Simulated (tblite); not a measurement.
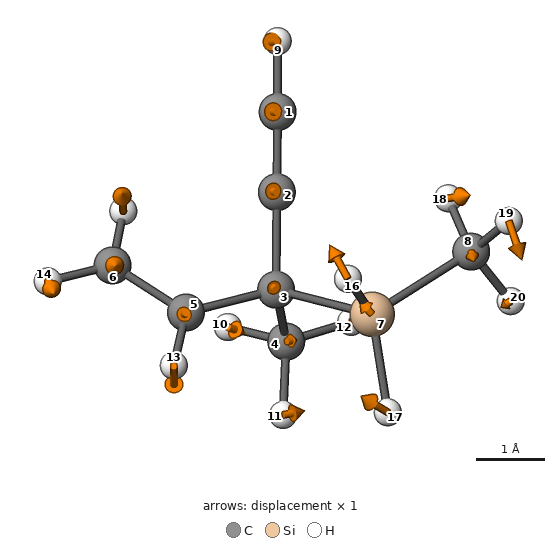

This is a relaxation of C7H12Si. The starting structure is drawn; orange arrows show the displacements, at their true length. The two geometries are superimposed by the best rigid fit.

A ball-and-stick model, seen at a tilt.

Method: tblite 0.8.0, GFN2-xTB geometry optimisation, gas phase. 

> Atoms of which element are displaced furthest, and by how much?

Hydrogen: up to 1.38 Å, against 0.61 Å for carbon.

> What did the optimiser do to the structure, and how much energy did it gain?

After 130 geometry steps the energy has fallen by 11.4 kcal/mol. The atom that moves furthest after the best rigid fit is an H atom (1.38 Å). By element the largest moves are H 1.38 Å, C 0.61 Å, Si 0.30 Å. Near-neighbour distances that change, for instance: C–Si 1.854 → 1.937 Å, C–H 1.119 → 1.089 Å, C–C 1.351 → 1.321 Å, C–Si 1.867 → 1.896 Å. Bond angles that change, for instance: C–C–H 124.6° → 114.0°, C–C–Si 114.1° → 107.5°, C–C–C 119.3° → 125.8°. Among other motions, groups turn about C–C by about 50°, C–Si by about 30°. Cost: 1.8 s on 1 thread of Arm Neoverse N1, with other jobs on the host.
